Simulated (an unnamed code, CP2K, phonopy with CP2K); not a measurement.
## KBaH3 (Pm-3m): zone-centre modes from displaced atoms

Wanted: relaxed cell and Γ modes of KBaH3 (Pm-3m), from more than one program.

Main program and level: unnamed code; DFT LDA, scalar-relativistic, plane waves, PAW (first level).

The structure was built from a prototype and need not be the compound's stable phase.

### 1. Set-up

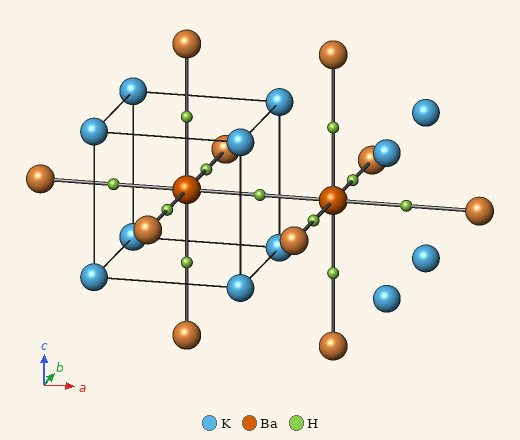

The cell as given, slightly off an axis (potassium blue, barium orange, hydrogen green). 2×1×1 cells are drawn. Some periodic images of atoms are drawn too.

### 2. A probe with smearing

A cheap run with smearing and empty bands tells whether the crystal has a gap, which sets the smearing width and the k meshes later on.

File input.yaml:

```yaml
crystal:
  lattice:
    - [5.292, 0.0, 0.0]
    - [0.0, 5.292, 0.0]
    - [0.0, 0.0, 5.292]
  atoms:
    - { symbol: K, position: [0.0, 0.0, 0.0] }
    - { symbol: Ba, position: [0.5, 0.5, 0.5] }
    - { symbol: H, position: [0.5, 0.5, 0.0] }
    - { symbol: H, position: [0.5, 0.0, 0.5] }
    - { symbol: H, position: [0.0, 0.5, 0.5] }
kpoints:
  mp_grid: { grid: [4, 4, 4] }
hamiltonian:
  xc: lda
scf:
  occupations: { method: gaussian, width: 0.1 }
output:
  forces: true
  stress: true
  eigenvalues: true
```

Launch:

```
$ dft run input.yaml --threads 2 --pin off --max-ram 5120MiB --backend cpu --events-out ev --progress --plain --runs-dir out
```

Numbers of over 12 decimals in the logs are rounded to 6 here.

The program printed:

```text
Engine: dft, aarch64-unknown-linux-gnu
Pseudopotentials: kind: paw
Pseudopotential: K, paw, valence charge 9, recommended cutoff 420 eV (normal), K.paw
Pseudopotential: Ba, paw, valence charge 10, recommended cutoff 420 eV (normal), Ba.paw
Pseudopotential: H, paw, valence charge 1, recommended cutoff 420 eV (normal), H.paw
Functional definition: SPW92
  exchange = slater_x
  correlation = pw_c
Crystal: 5 atoms, lattice volume = 148.204 Å³
Basis set: ecut = 420 eV, 2945 PW (Γ)
Bands: 16, of which v1, the nominal top of the filled ones, is band 11 counted from 1 (10 counted from 0)
Symmetry: 48 space group operations
Space group: Pm-3m (ITA 221), of the structure as read, at distance tolerance 5.3e-5 Å
k-points: 10 of 64
Non-local potential: K, projectors of the file, l = 0: 3, l = 1: 2, l = 2: 2
Non-local potential: Ba, projectors of the file, l = 0: 3, l = 1: 2, l = 2: 2, l = 3: 2
[...]
Σ components = -7323.387836   (vs F -7323.387836, Δ=0.00e0)
--- Forces (eV/Å), atoms counted from 1 ---
  atom   1  K     -0.00000000     0.00000000     0.00000000
  atom   2  Ba     0.00000000     0.00000000     0.00000000
  atom   3  H      0.00000000     0.00000000     0.00000000
  atom   4  H      0.00000000    -0.00000000    -0.00000000
  atom   5  H      0.00000000     0.00000000     0.00000000
  max |Σ_I F_I| component: 2.79e-30 eV/Å
--- Stress (GPa, compression-positive) ---
       -2.295743      -0.000000       0.000000
       -0.000000      -2.295743       0.000000
        0.000000       0.000000      -2.295743
  P = ⅓ Tr σ = -2.2957 GPa (-22.957 kbar)
--- Band table (eV; the first three rows and the last of 10) ---
  k-point 0: bands = [... 7 lower, -10.4184, -1.1932, 0.0702, 0.0702, 5.9192, 5.9192, 5.9192, 5.9291]
  k-point 1: bands = [... 7 lower, -10.4169, -0.8935, 0.1227, 0.3165, 4.8456, 5.3717, 5.3717, 6.0809]
  k-point 2: bands = [... 7 lower, -10.4153, -0.5760, 0.1779, 0.6027, 4.5254, 5.0437, 5.0437, 5.6491]
  k-point 9: bands = [... 7 lower, -10.5158, 1.0176, 1.0176, 1.0176, 3.5782, 3.5782, 3.5782, 5.7592]
[key lines of the parts left out:]
SCF converged after 6 iterations
Free energy (F): -7323.387836 eV
Fermi energy:    1.913815 eV
```

The job ended after 0.83 s (2 threads of Arm Neoverse V2, shared host; peak memory 0.33 GiB; 1.5 s of CPU time).

Worked out from the results:

```
pressure          : -2.296 GPa
gap on the k-mesh : 1.793 eV
volume per atom   : 29.64 Å³
```

A gap of 1.8 eV opens on this mesh, so the crystal is taken as an insulator; the start stands at -2.3 GPa.

### 3. Relaxing the cell and atoms

Harmonic phonons need atoms free of forces, and the cell at zero pressure is wanted, so the reference level first brings cell and atoms to rest.

Edit input.yaml of step 2 so:

```diff
@@ -16,3 +16,3 @@
 scf:
-  occupations: { method: gaussian, width: 0.1 }
+  occupations: { method: gaussian, width: 0.02 }
 output:
@@ -21 +21,6 @@
   eigenvalues: true
+relax:
+  adjacent_minimum: "off"
+  f_tol: 0.005
+  max_steps: 80
+  cell: { stress_tol: 0.05 }
```

The program printed:

```text
[...]
Crystal: 5 atoms, lattice volume = 148.204 Å³
Basis set: ecut = 420 eV, 2945 PW (Γ)
Bands: 16, of which v1, the nominal top of the filled ones, is band 11 counted from 1 (10 counted from 0)
Symmetry: 48 space group operations
[...]
k-points: 10 of 64
[...]
SCF iter   1: F=—  HF=-7323.419555 eV  |F-HF|=—  |Δ(HF+E_count)|=         —  Δρ=7.68e-3  dr2=8.87e-2  ethr=1.77e-3  ⟨swp⟩=7.3  Hψ=1069  notcnv=0
[...]
SCF iter   6: F=-7323.387836 eV  HF=-7323.387836 eV  |F-HF|=9.93e-9  |Δ(HF+E_count)|=   3.95e-8  Δρ=3.66e-6  dr2=3.74e-8  ethr=4.55e-10  ⟨swp⟩=9.6  Hψ=958  notcnv=0
SCF 1 converged in 6 iterations: F = -7323.387836 eV  dr2 = 3.74e-8
[...]
relax step   1: F+E_penalty+E_count = -7323.38783618 eV  Δ(F+E_penalty+E_count) = +0.000e0 eV  max|allowed force component| = 6.031e-30 eV/Å  Δτ_max = 0.0000 Å  P = -2.296 GPa  Ω = 148.204 Å³  (6 SCF iters, dr2 threshold 1.00e-7 eV, accepted)
[...]
relax step   2: F+E_penalty+E_count = -7323.54644242 eV  Δ(F+E_penalty+E_count) = -1.586e-1 eV  max|allowed force component| = 1.905e-29 eV/Å  Δτ_max = 0.0000 Å  P = -1.034 GPa  Ω = 133.720 Å³  energy of the carried Pulay correction = +2.949e-3 eV  (5 SCF iters, dr2 threshold 5.00e-7 eV, accepted)
[...]
relax step   4: F+E_penalty+E_count = -7323.57474348 eV  Δ(F+E_penalty+E_count) = -1.510e-3 eV  max|allowed force component| = 1.652e-30 eV/Å  Δτ_max = 0.0000 Å  P = -0.027 GPa  Ω = 126.039 Å³  energy of the carried Pulay correction = +4.640e-3 eV  (5 SCF iters, dr2 threshold 2.61e-7 eV, accepted)
[...]
relax step   5: F+E_penalty+E_count = -7323.57168830 eV  Δ(F+E_penalty+E_count) = +3.055e-3 eV  max|allowed force component| = 2.089e-30 eV/Å  Δτ_max = 0.0000 Å  P = -0.049 GPa  Ω = 126.039 Å³  stress off target by 4.89e-2 GPa  SCF on the basis re-selected at this cell (its energy is not comparable with the rows above)  (4 SCF iters)
basis re-selected at this cell: Δ(F+E_penalty+E_count) = +3.055e-3 eV, ΔP = -0.022 GPa vs the last step (what re-selecting the basis moved, of the pressure what is left beyond the Pulay correction that the steps carried, after the strain that the cell walked since its last selection, with what the two solves' SCF thresholds leave and, on support functions, any second-order correction that the steps lacked; it is no m [...]
SCF converged after 4 iterations
Free energy (F): -7323.571688 eV
[...]
Internal energy: -7323.571688 eV  (E = F + TS)
E sigma→0 (E₀):  -7323.571688 eV
Fermi energy:    2.824641 eV
[...]
--- Stress (GPa, compression-positive) ---
       -0.048943       0.000000      -0.000000
        0.000000      -0.048943       0.000000
       -0.000000       0.000000      -0.048943
  P = ⅓ Tr σ = -0.0489 GPa (-0.489 kbar)
--- Band table (eV; the first three rows and the last of 10) ---
  k-point 0: bands = [... 7 lower, -9.1362, -0.5814, 0.6806, 0.6806, 7.0988, 7.0988, 7.0988, 7.4857, ... 1 higher]
  k-point 1: bands = [... 7 lower, -9.1337, -0.2274, 0.7482, 1.0709, 6.0881, 6.5016, 6.5016, 7.0624, ... 1 higher]
  k-point 2: bands = [... 7 lower, -9.1311, 0.1102, 0.8201, 1.5792, 5.6912, 6.1219, 6.1219, 6.5255, ... 1 higher]
  k-point 9: bands = [... 7 lower, -9.3219, 2.0586, 2.0586, 2.0586, 4.4367, 4.4367, 4.4367, 7.1649, ... 1 higher]
--- Relaxed structure (4 steps of the walk, 4 accepted, 1 SCFs on fresh bases) ---
  F+E_penalty+E_count = -7323.57168830 eV   max|allowed force component| = 2.089e-30 eV/Å   (the final SCF, on the basis selected at the relaxed cell)
  cell:  # Å, volume = 126.0389 Å³
    - [5.013814, 0, 0]
    - [0, 5.013814, 0]
    - [0, 0, 5.013814]
  atoms:
    - { symbol: K, position: [0, 0, 0] }
    - { symbol: Ba, position: [0.5, 0.5, 0.5] }
    - { symbol: H, position: [0.5, 0.5, 0] }
    - { symbol: H, position: [0.5, 0, 0.5] }
    - { symbol: H, position: [0, 0.5, 0.5] }
```

Elapsed: 4.1 s, on 2 threads; peak memory 0.35 GiB; 7.7 s of CPU time.

Step by step:

```
step  energy less that of the first step (eV)  largest force component (eV/Å)  pressure (GPa)  volume (Å³)
   1                                   0.0000                          0.0000           -2.30       148.20
   2                                  -0.1586                          0.0000           -1.03       133.72
   3                                  -0.1854                          0.0000            0.32       123.82
   4                                  -0.1869                          0.0000           -0.03       126.04
  5*                                  -0.1839                          0.0000           -0.05       126.04
```

Relaxation steps marked * repeat the geometry before them on a plane-wave basis chosen anew for their cell, so energy and pressure can jump there.

Forces are held to the 48 operations that the run works with; a distortion that breaks them can't arise in this run.

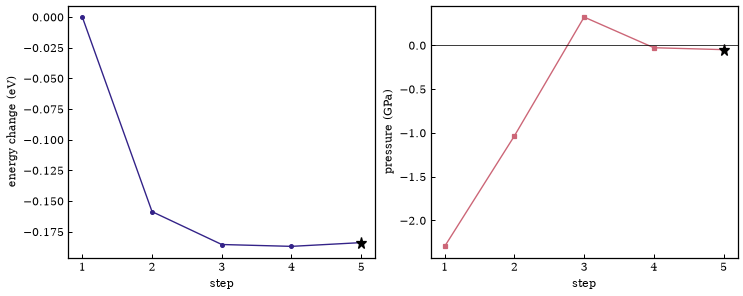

Energy and pressure along the relaxation. Stars mark steps on a basis chosen anew.

```
conventional cell, symmetrised  before  after   change
                         a (Å)   5.292  5.014   -5.3 %
                         b (Å)   5.292  5.014   -5.3 %
                         c (Å)   5.292  5.014   -5.3 %
              volume (Å³/atom)   29.64  25.21  -15.0 %
```

The relaxed structure:

```xyz
5
Lattice="5.0138 0.0000 0.0000 0.0000 5.0138 0.0000 0.0000 0.0000 5.0138" Properties=species:S:1:pos:R:3 pbc="T T T"
K     0.0000    0.0000    0.0000
Ba    2.5069    2.5069    2.5069
H     2.5069    2.5069    0.0000
H     2.5069    0.0000    2.5069
H     0.0000    2.5069    2.5069
```

Worked out from the results:

```
pressure          : -0.04894 GPa
gap on the k-mesh : 1.532 eV
volume per atom   : 25.21 Å³
```

### 4. Relaxing the cell and atoms

The search is taken up again on a mesh that suits the gap found.

input.yaml, the sections that differ from step 3:

```yaml
crystal:
  lattice:
    - [5.0138140082, 0.0, 0.0]
    - [0.0, 5.0138140082, 0.0]
    - [0.0, 0.0, 5.0138140082]
  atoms:
    - { symbol: K, position: [0.0, 0.0, 0.0] }
    - { symbol: Ba, position: [0.5, 0.5, 0.5] }
    - { symbol: H, position: [0.5, 0.5, 0.0] }
    - { symbol: H, position: [0.5, 0.0, 0.5] }
    - { symbol: H, position: [0.0, 0.5, 0.5] }
kpoints:
  mp_grid: { grid: [6, 6, 6] }
output:
  forces: true
  stress: true
  eigenvalues: true
  write_density: true
  write_potential: true
  elf: true
  volumetric_format: npy
# hamiltonian, scf, relax: as in step 3
```

The program printed:

```text
[...]
Crystal: 5 atoms, lattice volume = 126.039 Å³
Basis set: ecut = 420 eV, 2517 PW (Γ)
Bands: 16, of which v1, the nominal top of the filled ones, is band 11 counted from 1 (10 counted from 0)
Symmetry: 48 space group operations
[...]
k-points: 20 of 216
[...]
SCF iter   1: F=—  HF=-7323.610023 eV  |F-HF|=—  |Δ(HF+E_count)|=         —  Δρ=8.55e-3  dr2=8.80e-2  ethr=1.77e-3  ⟨swp⟩=7.5  Hψ=2131  notcnv=0
[...]
SCF iter   6: F=-7323.574295 eV  HF=-7323.574295 eV  |F-HF|=6.28e-10  |Δ(HF+E_count)|=   1.48e-7  Δρ=3.41e-6  dr2=1.53e-8  ethr=4.55e-10  ⟨swp⟩=13.9  Hψ=2777  notcnv=0
SCF 1 converged in 6 iterations: F = -7323.574295 eV  dr2 = 1.53e-8
[...]
relax step   1: F+E_penalty+E_count = -7323.57429518 eV  Δ(F+E_penalty+E_count) = +0.000e0 eV  max|allowed force component| = 1.950e-29 eV/Å  Δτ_max = 0.0000 Å  P = -0.064 GPa  Ω = 126.039 Å³  (6 SCF iters, dr2 threshold 1.00e-7 eV, accepted)
[...]
relax step   2: F+E_penalty+E_count = -7323.57445689 eV  Δ(F+E_penalty+E_count) = -1.617e-4 eV  max|allowed force component| = 7.345e-30 eV/Å  Δτ_max = 0.0000 Å  P = -0.013 GPa  Ω = 125.703 Å³  energy of the carried Pulay correction = +8.098e-5 eV  (4 SCF iters, dr2 threshold 1.02e-8 eV, accepted)
[...]
relax step   3: F+E_penalty+E_count = -7323.57436089 eV  Δ(F+E_penalty+E_count) = +9.600e-5 eV  max|allowed force component| = 8.375e-30 eV/Å  Δτ_max = 0.0000 Å  P = -0.013 GPa  Ω = 125.703 Å³  stress off target by 1.33e-2 GPa  SCF on the basis re-selected at this cell (its energy is not comparable with the rows above)  (4 SCF iters)
[...]
SCF converged after 4 iterations
Free energy (F): -7323.574361 eV
[...]
Internal energy: -7323.574361 eV  (E = F + TS)
E sigma→0 (E₀):  -7323.574361 eV
Fermi energy:    2.842263 eV
[...]
--- Stress (GPa, compression-positive) ---
       -0.013328      -0.000000      -0.000000
       -0.000000      -0.013328       0.000000
       -0.000000       0.000000      -0.013328
  P = ⅓ Tr σ = -0.0133 GPa (-0.133 kbar)
--- Band table (eV; the first three rows and the last of 20) ---
  k-point 0: bands = [... 7 lower, -9.1102, -0.5688, 0.6933, 0.6933, 7.1209, 7.1209, 7.1209, 7.5136, ... 1 higher]
  k-point 1: bands = [... 7 lower, -9.1089, -0.3887, 0.7268, 0.8762, 6.5476, 6.7745, 6.7745, 7.2182, ... 1 higher]
  k-point 2: bands = [... 7 lower, -9.1063, -0.0434, 0.7968, 1.3270, 5.8295, 6.3184, 6.3184, 6.7919, ... 1 higher]
  k-point 19: bands = [... 7 lower, -9.2979, 2.0795, 2.0795, 2.0795, 4.4530, 4.4530, 4.4530, 7.1892, ... 1 higher]
--- Relaxed structure (2 steps of the walk, 2 accepted, 1 SCFs on fresh bases) ---
[...]
cell:  # Å, volume = 125.7026 Å³
    - [5.009351, 0, 0]
    - [0, 5.009351, 0.0]
    - [0, 0.0, 5.009351]
  atoms:
    - { symbol: K, position: [0, 0, 0] }
    - { symbol: Ba, position: [0.5, 0.5, 0.5] }
    - { symbol: H, position: [0.5, 0.5, 0] }
    - { symbol: H, position: [0.5, 0, 0.5] }
    - { symbol: H, position: [0, 0.5, 0.5] }
```

It took 4.1 s on 2 threads; peak memory 0.38 GiB; 7.8 s of CPU time.

Little changed from the start: no atom moved by 0.005 Å and no cell edge by 0.1 %.

Numbers from this step:

```yaml
pressure: -0.01333 GPa
gap_on_the_k_mesh: 1.526 eV
volume_per_atom: 25.14 Å³
```

### 5. Tight relaxation

Linear response wants forces and stress near zero, so the relaxation is tightened. Mesh or smearing change with it, which can move the cell a little.

File input.yaml:

```yaml
crystal:
  lattice:
    - [5.0093507335, 0.0, 0.0]
    - [0.0, 5.0093507335, 0.0]
    - [0.0, 0.0, 5.0093507335]
  atoms:
    - { symbol: K, position: [0.0, 0.0, 0.0] }
    - { symbol: Ba, position: [0.5, 0.5, 0.5] }
    - { symbol: H, position: [0.5, 0.5, 0.0] }
    - { symbol: H, position: [0.5, 0.0, 0.5] }
    - { symbol: H, position: [0.0, 0.5, 0.5] }
kpoints:
  mp_grid: { grid: [6, 6, 6] }
hamiltonian:
  xc: lda
scf:
  occupations: { method: fixed }
output:
  forces: true
  stress: true
  eigenvalues: true
relax:
  adjacent_minimum: "off"
  f_tol: 0.001
  max_steps: 60
  cell: { stress_tol: 0.01 }
```

The program printed:

```text
[...]
Crystal: 5 atoms, lattice volume = 125.703 Å³
Basis set: ecut = 420 eV, 2517 PW (Γ)
Bands: 16, of which v1, the nominal top of the filled ones, is band 11 counted from 1 (10 counted from 0)
Symmetry: 48 space group operations
[...]
k-points: 20 of 216
[...]
SCF iter   1: F=—  HF=-7323.610730 eV  |F-HF|=—  |Δ(HF+E_count)|=         —  Δρ=8.58e-3  dr2=8.87e-2  ethr=1.77e-3  ⟨swp⟩=5.0  Hψ=1590  notcnv=0  defer=46
[...]
SCF iter   6: F=-7323.574361 eV  HF=-7323.574361 eV  |F-HF|=1.42e-9  |Δ(HF+E_count)|=   1.44e-7  Δρ=3.01e-6  dr2=1.12e-8  ethr=4.55e-10  ⟨swp⟩=11.1  Hψ=2330  notcnv=0
SCF 1 converged in 6 iterations: F = -7323.574361 eV  dr2 = 1.12e-8
[...]
relax step   1: F+E_penalty+E_count = -7323.57436089 eV  Δ(F+E_penalty+E_count) = +0.000e0 eV  max|allowed force component| = 1.098e-30 eV/Å  Δτ_max = 0.0000 Å  P = -0.013 GPa  Ω = 125.703 Å³  (6 SCF iters, dr2 threshold 1.00e-7 eV, accepted)
[...]
relax step   2: F+E_penalty+E_count = -7323.57438129 eV  Δ(F+E_penalty+E_count) = -2.040e-5 eV  max|allowed force component| = 2.491e-30 eV/Å  Δτ_max = 0.0000 Å  P = -0.003 GPa  Ω = 125.633 Å³  energy of the carried Pulay correction = +1.692e-5 eV  (4 SCF iters, dr2 threshold 4.44e-10 eV, accepted)
[...]
relax step   3: F+E_penalty+E_count = -7323.57435998 eV  Δ(F+E_penalty+E_count) = +2.131e-5 eV  max|allowed force component| = 5.443e-30 eV/Å  Δτ_max = 0.0000 Å  P = -0.003 GPa  Ω = 125.633 Å³  stress off target by 2.71e-3 GPa  SCF on the basis re-selected at this cell (its energy is not comparable with the rows above)  (4 SCF iters)
[...]
SCF converged after 4 iterations
Free energy (F): -7323.574360 eV
[...]
Internal energy: -7323.574360 eV  (E = F + TS)
E sigma→0 (E₀):  -7323.574360 eV
Fermi energy:    2.083523 eV
[...]
--- Stress (GPa, compression-positive) ---
       -0.002705       0.000000      -0.000000
        0.000000      -0.002705       0.000000
       -0.000000       0.000000      -0.002705
  P = ⅓ Tr σ = -0.0027 GPa (-0.027 kbar)
--- Band table (eV; the first three rows and the last of 20) ---
  k-point 0: bands = [... 7 lower, -9.1056, -0.5664, 0.6956, 0.6956, 7.1252, 7.1252, 7.1252, 7.5194, ... 1 higher]
  k-point 1: bands = [... 7 lower, -9.1043, -0.3862, 0.7291, 0.8787, 6.5524, 6.7787, 6.7787, 7.2226, ... 1 higher]
  k-point 2: bands = [... 7 lower, -9.1017, -0.0407, 0.7991, 1.3303, 5.8340, 6.3224, 6.3224, 6.7952, ... 1 higher]
  k-point 19: bands = [... 7 lower, -9.2936, 2.0835, 2.0835, 2.0835, 4.4562, 4.4562, 4.4562, 7.1944, ... 1 higher]
--- Relaxed structure (2 steps of the walk, 2 accepted, 1 SCFs on fresh bases) ---
[...]
cell:  # Å, volume = 125.6328 Å³
    - [5.008423, 0.0, 0]
    - [0.0, 5.008423, 0.0]
    - [0, 0.0, 5.008423]
  atoms:
    - { symbol: K, position: [0, 0, 0] }
    - { symbol: Ba, position: [0.5, 0.5, 0.5] }
    - { symbol: H, position: [0.5, 0.5, 0] }
    - { symbol: H, position: [0.5, 0, 0.5] }
    - { symbol: H, position: [0, 0.5, 0.5] }
```

The job ended after 3.8 s (2 threads; peak memory 0.37 GiB).

Little changed from the start: no atom moved by 0.005 Å and no cell edge by 0.1 %.

Numbers from this step:

```
pressure          : -0.002705 GPa
gap on the k-mesh : 1.524 eV
volume per atom   : 25.13 Å³
```

The pressure is down to 0.003 GPa, small enough for phonons.

[end of part 1 of 3]

[Host names and launcher messages were left out of these logs when they were recorded.]

[Logs are printed without paths, hosts, clocks, repeated set-up lines and the standing remarks that a program may print on its own settings, such as how far it seeks lower states.]

[Hosts, paths, dates, database ids (printed as entryN), source tags and the programs' standing remarks are cut or masked in the printed files.]
